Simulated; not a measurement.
# Monolayer BP (honeycomb type, a generated structure): simulated STM

The task: relax monolayer BP (honeycomb type, a generated structure) and compute the vacuum tail of its states by energy, as an STM tip samples it.

Method: DFT PBE+D3(BJ), scalar-relativistic, plane waves, PAW.

## 1. The system as given

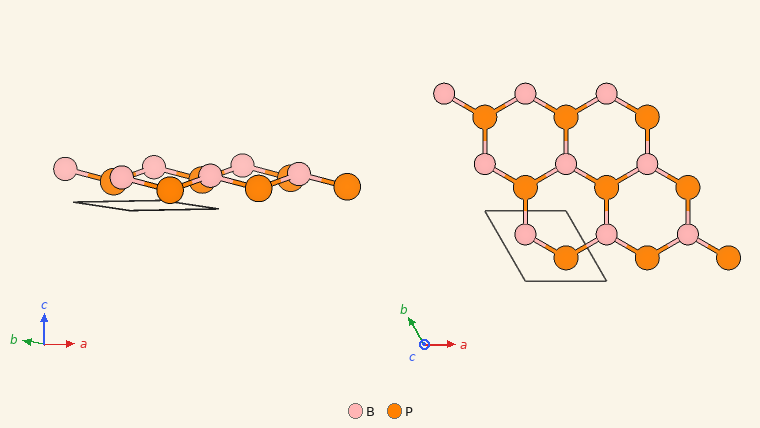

The starting structure, seen from the side (left, normal up) and from above (right) (boron pink, phosphorus orange; 3×3 surface cells (two deep in side views), with atoms on the cell's edges repeated; the outline under the slab is one cell, and the vacuum is left out).

As a file:

```
B P
1.0
     3.24138    0.00000    0.00000
    -1.62069    2.80712    0.00000
     0.00000    0.00000   20.38200
B P
1 1
Direct
  0.33333 0.66667 0.50937
  0.66667 0.33333 0.49063
```

Free-standing sheet.

## 2. Relaxing the sheet and its cell in the plane

File input.yaml:

```yaml
crystal:
  lattice:
    - [3.24137748, 0.0, 0.0]
    - [-1.62068874, 2.80711525, 0.0]
    - [0.0, 0.0, 20.3820000184]
  atoms:
    - { symbol: B, position: [0.33333333, 0.66666667, 0.5093710141] }
    - { symbol: P, position: [0.66666667, 0.33333333, 0.4906289859] }
basis:
  ecutwfc: 420.0
  fft_grid_basis: typed
kpoints:
  mp_grid: { grid: [12, 12, 1] }
hamiltonian:
  xc: pbe
  dispersion: d3bj
  pseudopotentials: { kind: paw }
scf:
  occupations: { method: gaussian, width: 0.05 }
output:
  forces: true
  eigenvalues: true
  stress: true
efield:
  axis: 3
  dipole_correction: true
  ramp_width: 0.04
relax:
  adjacent_minimum: "off"
  f_tol: 0.02
  max_steps: 60
  cell: { fix: [c, alpha, beta], stress_tol: 0.05 }
```

Run with:

```console
dft run input.yaml --threads 1 --pin off --max-ram 2211MiB --backend cpu --events-out ev --progress --plain --runs-dir out
```

Output, cut to the lines that bear on the results:

```text
Warning: RAYON_NUM_THREADS=1 ignored (pool sized by the plan → 1); use --threads N
[...]
Pseudopotentials: kind: paw
Pseudopotential: B, paw, valence charge 3, recommended cutoff 420 eV (normal), B.paw
Pseudopotential: P, paw, valence charge 5, recommended cutoff 420 eV (normal), P.paw
Functional definition: PBE
[...]
Crystal: 2 atoms, lattice volume = 185.454 Å³
Basis set: ecut = 420 eV, 3693 PW (Γ), exchange–correlation on 48×48×288 points (8 copies of the dense FFT grid, shifted against one another)
Bands: 8, of which v1, the nominal top of the filled ones, is band 4 counted from 1 (3 counted from 0)
Symmetry: 6 space group operations
Space group: P3m1 (ITA 156), of the structure as read, at distance tolerance 5.7e-5 Å
k-points: 19 of 144 (time reversal used)
[...]
SCF iter   1: F=—  HF=-911.700592 eV  |F-HF|=—  |Δ(HF+E_count)|=         —  Δρ=9.76e-4  dr2=9.17e-3  ethr=1.77e-3  p=0.024 e·Å  D=2.31e-2 V/Å  ΔV_dip=-0.47 eV  dr2_dipole=2.00e-3  V_vac-E_F(+/−)=4.44/4.91 eV  ⟨swp⟩=7.6  Hψ=1631  notcnv=0
[...]
relax step   1: F+E_penalty+E_count = -911.70105921 eV  Δ(F+E_penalty+E_count) = +0.000e0 eV  max|allowed force component| = 1.322e0 eV/Å  Δτ_max = 0.0000 Å  P = -1.045 GPa  Ω = 185.454 Å³  fix = [c, alpha, beta]  reactions: c -0.435 GPa  (9 SCF iters, dr2 threshold 1.00e-7 eV, accepted)
[...]
SCF converged after 6 iterations
Free energy (F): -911.940444 eV
[...]
E sigma→0 (E₀):  -911.940444 eV
Fermi energy:    -2.849341 eV
Dipole field:    D = -0.000000 V/Å  (p = -0.000000 e·Å, saw-weighted, corrected)
Work function:   Φ+ = 4.6667 eV   Φ− = 4.6667 eV
Levels:          The Fermi level and band energies are counted from a zero that moves with the ramp; work functions are not
[...]
--- Forces (eV/Å), atoms counted from 1 ---
  atom   1  B     -0.00000000    -0.00000000    -0.00004790
  atom   2  P      0.00000000    -0.00000000     0.00004762
[...]
--- Stress (GPa, compression-positive) ---
       -0.006599       0.000000       0.000000
        0.000000      -0.006599      -0.000000
        0.000000      -0.000000      -0.000825
  P = ⅓ Tr σ = -0.0047 GPa (-0.047 kbar)
--- Band table (eV; the first three rows and the last of 19) ---
  k-point 0: bands = ["-17.0115", "-7.4615", "-4.9531", "-4.9531", "0.4529", "1.3731", "1.3731", "1.5900"]
[...]
--- Relaxed structure (5 steps of the walk, 5 accepted, 1 SCFs on fresh bases) ---
  F+E_penalty+E_count = -911.94044383 eV   max|allowed force component| = 4.776e-5 eV/Å   (the final SCF, on the basis selected at the relaxed cell)
  cell:  # Å, volume = 181.4326 Å³
    - [3.2060400253021504, -2.6154974431927042e-18, -1.370234698084049e-81]
    - [-1.6030200126510752, 2.776512107461367, -1.5774125113635919e-81]
    - [-8.616128102570233e-81, -1.6427855511411165e-80, 20.3820000184]
  atoms:
    - { symbol: B, position: [0.3333333333333333, 0.6666666666666665, 0.500000449573912] }
    - { symbol: P, position: [0.6666666666666665, 0.33333333333333326, 0.4999995504260878] }
```

It took 43 s on 1 thread of Arm Neoverse N1, shared host; peak memory 0.4 GiB.

Step by step:

```
step  E - E(step 1) (eV/cell)  largest force component (eV/Å)
   1                   0.0000                          1.3218
   2                  -0.1511                          0.5826
   3                  -0.2244                          0.1986
   4                  -0.2396                          0.0059
   5                  -0.2398                          0.0000
   6                  -0.2394                          0.0000
```

Step 1 is the start. Step 6 repeats the geometry before it on a plane-wave basis chosen anew for that cell, so its energy need not be comparable with the rows above.

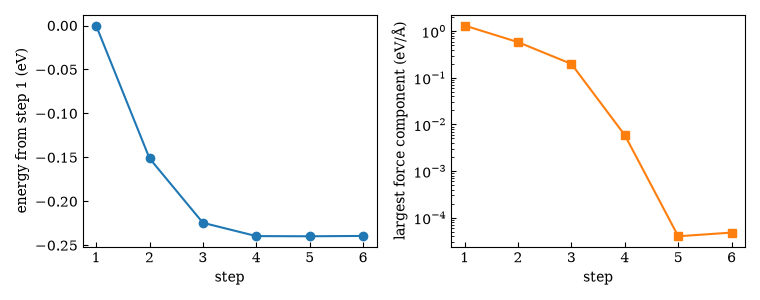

Energy and largest force along the relaxation.

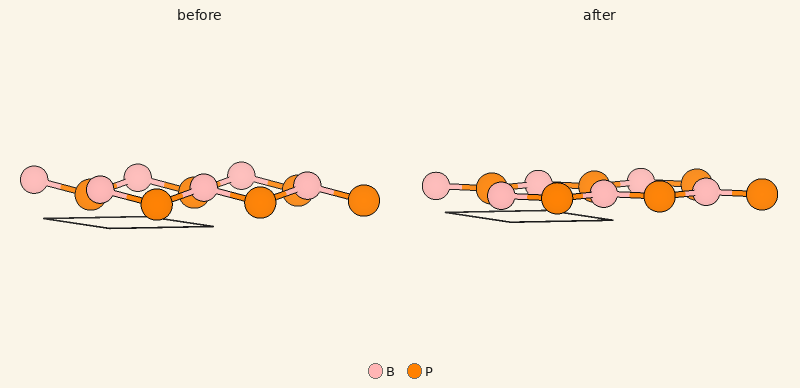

Before and after, at one scale.

|  | before | after | change |
| --- | --- | --- | --- |
| a (Å) | 3.241 | 3.206 | -1.1 % |
| b (Å) | 3.241 | 3.206 | -1.1 % |
| γ (°) | 120.00 | 120.00 | +0.0 % |
| thickness between outer atoms (Å) | 0.382 | 0.000 | -100.0 % |

The cell repeats along c, and a dipole correction in the vacuum removes the field between the copies.

Read from this run: gap on the mesh 0.89 eV.

## 3. The cell for the images

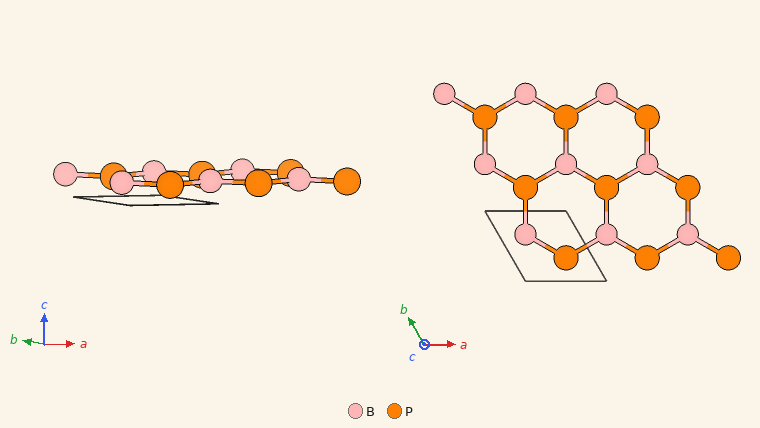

Clean surface before relaxation, seen from the side (left, normal up) and from above (right); boron pink, phosphorus orange. 3×3 surface cells are drawn (two deep in side views), with atoms on the cell's edges repeated; the outline under the slab is one cell, and the vacuum is left out.

## 4. Relaxing the atoms

File input.yaml:

```yaml
crystal:
  lattice:
    - [3.2060400253, 0.0, 0.0]
    - [-1.6030200127, 2.7765121075, 0.0]
    - [0.0, 0.0, 20.0000183264]
  atoms:
    - { symbol: B, position: [0.3333333333, 0.6666666667, 0.5000004582] }
    - { symbol: P, position: [0.6666666667, 0.3333333333, 0.4999995418] }
basis:
  ecutwfc: 420.0
  fft_grid_basis: typed
kpoints:
  mp_grid: { grid: [9, 9, 1] }
hamiltonian:
  xc: pbe
  dispersion: d3bj
  pseudopotentials: { kind: paw }
scf:
  occupations: { method: gaussian, width: 0.05 }
output:
  forces: true
  eigenvalues: true
efield:
  axis: 3
  dipole_correction: true
  ramp_width: 0.04
relax:
  adjacent_minimum: "off"
  f_tol: 0.04
  max_steps: 40
```

Run with:

```console
dft run input.yaml --threads 1 --pin off --max-ram 2211MiB --backend cpu --events-out ev --progress --plain --runs-dir out
```

Output, cut to the lines that bear on the results:

```text
Warning: RAYON_NUM_THREADS=1 ignored (pool sized by the plan → 1); use --threads N
[...]
[... 4 set-up lines as earlier in the session ...]
[...]
Crystal: 2 atoms, lattice volume = 178.032 Å³
Basis set: ecut = 420 eV, 3559 PW (Γ), exchange–correlation on 48×48×270 points (8 copies of the dense FFT grid, shifted against one another)
Bands: 8, of which v1, the nominal top of the filled ones, is band 4 counted from 1 (3 counted from 0)
[... 1 set-up line as earlier in the session ...]
k-points: 12 of 81 (time reversal used)
[...]
SCF converged after 2 iterations
Free energy (F): -911.939611 eV
[...]
E sigma→0 (E₀):  -911.939611 eV
Fermi energy:    -2.814692 eV
Dipole field:    D = 0.000084 V/Å  (p = 0.000082 e·Å, saw-weighted, corrected)
Work function:   Φ+ = 4.6660 eV   Φ− = 4.6677 eV
Levels:          The Fermi level and band energies are counted from a zero that moves with the ramp; work functions are not
[...]
--- Forces (eV/Å), atoms counted from 1 ---
  atom   1  B      0.00000000     0.00000000    -0.00021031
  atom   2  P      0.00000000     0.00000000    -0.00001417
[...]
--- Band table (eV; the first three rows and the last of 12) ---
  k-point 0: bands = ["-16.9768", "-7.4268", "-4.9191", "-4.9191", "0.4871", "1.4077", "1.4077", "1.6233"]
[...]
--- Relaxed structure (2 steps of the walk, 2 accepted, 0 SCFs on fresh bases) ---
  F+E_penalty+E_count = -911.93961102 eV   max|allowed force component| = 9.807e-5 eV/Å
  atoms:
    - { symbol: B, position: [0.33333333333333337, 0.6666666666666669, 0.5000004582000002] }
    - { symbol: P, position: [0.6666666666666667, 0.3333333333333334, 0.49999954180000017] }
```

Wall time 7.7 s (1 thread of Arm Neoverse N1, shared host); peak memory 0.35 GiB.

The steps of the relaxation:

```
step  E - E(step 1) (eV/cell)  largest force component (eV/Å)
   1                   0.0000                          0.0000
   2                   0.0000                          0.0001
```

Step 1 is the start.

From the log: gap on the mesh 0.89 eV.

## 5. Densities by energy window

The windows are in eV from the zero of bias; a denser mesh resolves them.

input.yaml: that of step 4 with these lines changed.

```diff
@@ -12,3 +12,3 @@
 kpoints:
-  mp_grid: { grid: [9, 9, 1] }
+  mp_grid: { grid: [39, 39, 1] }
 hamiltonian:
@@ -22,2 +22,16 @@
   eigenvalues: true
+  band_densities:
+    - { e_range: [-2.45, -1.65] }
+    - { e_range: [-1.65, -1.05] }
+    - { e_range: [-1.05, -0.7] }
+    - { e_range: [-0.7, 0.0] }
+    - { e_range: [0.0, 0.7] }
+    - { e_range: [0.7, 1.05] }
+    - { e_range: [1.05, 1.65] }
+    - { e_range: [1.65, 2.25] }
+  band_residual_tolerance: 1.0e-05
+  write_potential: true
+  elf: true
+  write_density: true
+  volumetric_format: npy
 efield:
@@ -26,5 +40,7 @@
   ramp_width: 0.04
-relax:
-  adjacent_minimum: "off"
-  f_tol: 0.04
-  max_steps: 40
+checkpoint:
+  read: start.run
+  write: ck
+  compress: false
+  write_wavefunctions: false
+  write_every: 100000
```

Run with:

```console
dft run input.yaml --threads 1 --pin off --max-ram 2211MiB --backend cpu --events-out ev --progress --plain --runs-dir out
```

Output, cut to the lines that bear on the results:

```text
Warning: RAYON_NUM_THREADS=1 ignored (pool sized by the plan → 1); use --threads N
[...]
[... 4 set-up lines as earlier in the session ...]
[...]
Crystal: 2 atoms, lattice volume = 178.032 Å³
Basis set: ecut = 420 eV, 3559 PW (Γ), exchange–correlation on 48×48×270 points (8 copies of the dense FFT grid, shifted against one another)
Bands: 8, of which v1, the nominal top of the filled ones, is band 4 counted from 1 (3 counted from 0)
[... 1 set-up line as earlier in the session ...]
k-points: 147 of 1521 (time reversal used)
[...]
SCF iter   1: F=—  HF=-911.940624 eV  |F-HF|=—  |Δ(HF+E_count)|=         —  Δρ=9.56e-5  dr2=2.10e-5  ethr=1.05e-6  p=-0.000 e·Å  D=-2.82e-5 V/Å  ΔV_dip=0.00 eV  dr2_dipole=6.12e-9  V_vac-E_F(+/−)=4.67/4.67 eV  ⟨swp⟩=3.8  Hψ=16781  notcnv=0
[...]
WARN: The output density's exchange-correlation potential varies sharply where the density is thin. Do not read a vacuum level from v_tot or v_xc, or from such a field of the output density. On a cell that repeats whose density bears no net charge and no dipole along the vacuum's axis use [...]
--- Forces (eV/Å), atoms counted from 1 ---
  atom   1  B      0.00000000    -0.00000000    -0.00002268
  atom   2  P      0.00000000     0.00000000     0.00005717
[...]
--- Band table (eV; the first three rows and the last of 147) ---
  k-point 0: bands = ["-16.9768", "-7.4268", "-4.9182", "-4.9182", "0.4876", "1.4079", "1.4079", "1.6278"]
[...]
--- Band densities, each state counted as filled ---
  window                                       electrons  max residual (eV)  cut levels
  e_range: [-2.45, -1.65]                       0.547009             3.5e-9           0
  e_range: [-1.65, -1.05]                       0.410256             2.5e-9           0
  e_range: [-1.05, -0.7]                        0.086785             2.0e-9           0
  e_range: [-0.7, 0]                            0.049967             2.0e-9           0
  e_range: [0, 0.7]                             0.049967             1.5e-6           0
  e_range: [0.7, 1.05]                          0.205128             3.4e-6           0
  e_range: [1.05, 1.65]                         0.402367             3.5e-6           0
  e_range: [1.65, 2.25]                         0.228797             3.5e-6           0
```

It took 71 s on 1 thread of Arm Neoverse N1, shared host; peak memory 0.61 GiB.

From the log: gap on the mesh 0.89 eV.

band_densities.tsv:

```
# window	n_electrons	max_residual_ev	n_cut_levels
# fermi_ev = -2.814607
# range_zeros_ev = -2.814607
# range_zeros_ev: from where a range's energies are measured, in spin up and in spin down where the run solves two channels
e_range_-2.45_-1.65	0.547009	3.497e-9	0
e_range_-1.65_-1.05	0.410256	2.492e-9	0
e_range_-1.05_-0.7	0.086785	2.000e-9	0
e_range_-0.7_0	0.049967	1.978e-9	0
e_range_0_0.7	0.049967	1.466e-6	0
e_range_0.7_1.05	0.205128	3.386e-6	0
e_range_1.05_1.65	0.402367	3.504e-6	0
e_range_1.65_2.25	0.228797	3.466e-6	0
```

## 6. Tersoff–Hamann images

Simulated STM (Tersoff–Hamann, s-wave tip, no tip–sample forces). Zero bias lies in the gap, 0.45 eV above the top filled level.

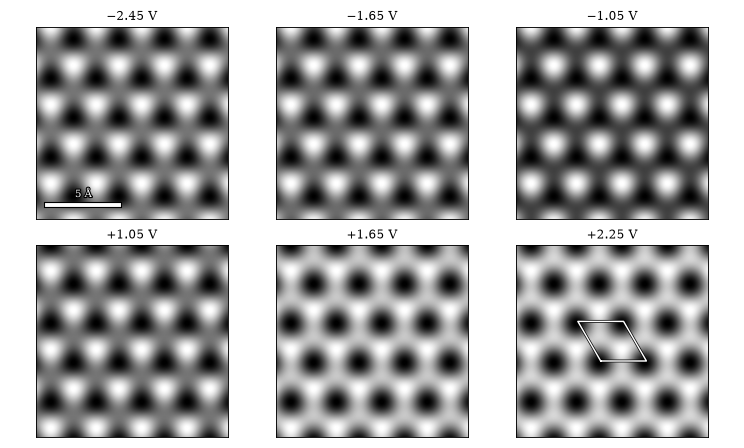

Constant-height images of monolayer BP (honeycomb type, a generated structure) at 6 sample biases, each on its own colour scale; the last shows the surface cell.

*How do the images change with bias?*

| bias | height (Å) | bright/dark | brightest over |
| --- | --- | --- | --- |
| −2.45 V | 3.5 | 4 | top P atoms |
| −1.65 V | 3.5 | 8.2 | top P atoms |
| −1.05 V | 3.5 | 23 | top P atoms |
| +1.05 V | 3.5 | 2.9 | top B atoms |
| +1.65 V | 3.5 | 2.2 | top B atoms |
| +2.25 V | 3.5 | 2 | top B atoms |

The slab has a gap of 0.89 eV on its k-mesh, so no current flows between −0.45 V and +0.45 V.

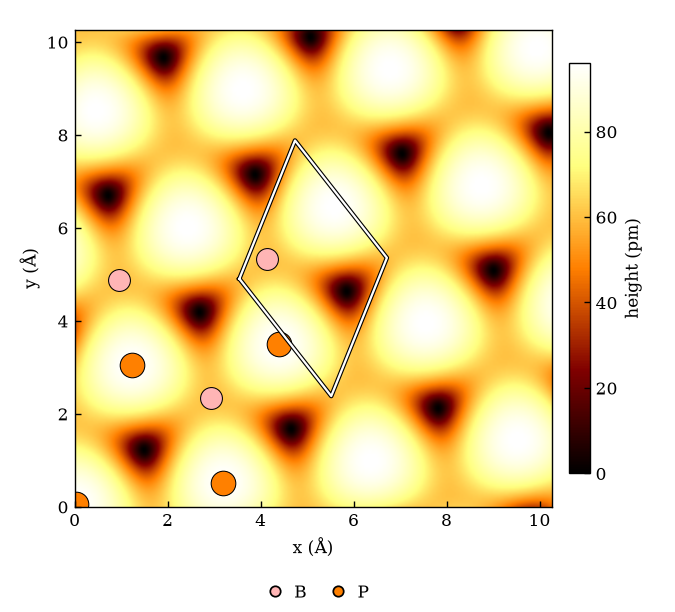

Constant-current image at a set point of 7.6 × 10⁻⁷ e/Å³, bias −1.05 V (filled states); exposed atoms are drawn over one corner and one cell is outlined.

The brightest spots lie over the top P atoms; the darkest points are over hollow sites. The corrugation is 96 pm at a mean tip height of 3.9 Å.

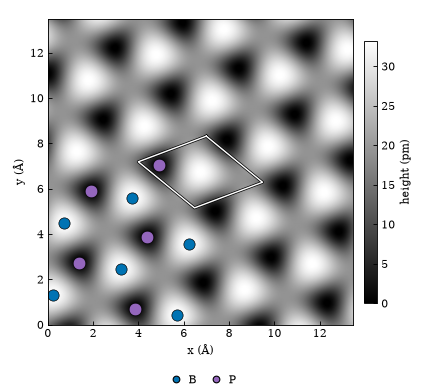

Constant-current image at a set point of 1.1 × 10⁻⁵ e/Å³, bias +1.05 V (empty states); exposed atoms are drawn over one corner and one cell is outlined.

The brightest spots lie over the top B atoms; the darkest points are over the top P atoms. The corrugation is 33 pm at a mean tip height of 3.5 Å.

## 7. Decay, spin and depth

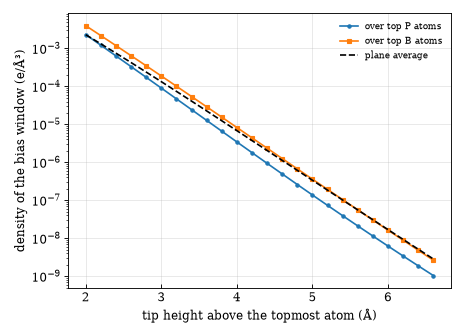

Approach curves over monolayer BP (honeycomb type, a generated structure) at a sample bias of +1.65 V.

*How fast does the current decay, and what apparent barrier height does that imply?*

Near 4 Å the plane average falls as exp(−3.00 z/Å), a factor of 20 per ångström, which gives an apparent barrier of 8.6 eV (0.952 eV Å² times the slope squared). The vacuum level lies 4.67 eV above zero bias. The apparent barrier is well above that, because the states in the window carry large momentum along the surface and so decay faster than zone-centre states.

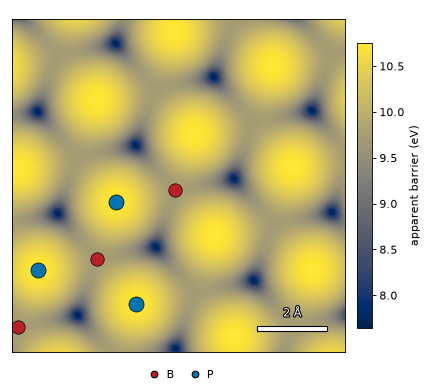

Map of the apparent barrier height, 0.952 eV Å² × (d ln I/dz)², 3.4 Å above monolayer BP (honeycomb type, a generated structure) at −1.05 V; lighter colours are higher.

*Where is the apparent barrier highest and lowest, and over what range?*

It is highest, 10.7 eV, over the top P atoms, and lowest, 7.6 eV, over hollow sites. The vacuum level lies 4.67 eV above zero bias.

## 8. What came out

| quantity | value |
| --- | --- |
| vacuum level over zero bias, top face | 4.67 eV |
| gap of the slab on its mesh | 0.89 eV |
| corrugation at −1.05 V, tip 3.9 Å up | 96 pm |
| corrugation at +1.05 V, tip 3.5 Å up | 33 pm |

At −1.05 V the brightest spots lie over the top P atoms; the darkest points are over hollow sites. At +1.05 V the brightest spots lie over the top B atoms; the darkest points are over the top P atoms. The model has an s-wave tip and no tip-sample forces.

The gaps are Kohn-Sham values of a semilocal functional, not quasiparticle or optical gaps. Such gaps usually fall short of the measured ones.
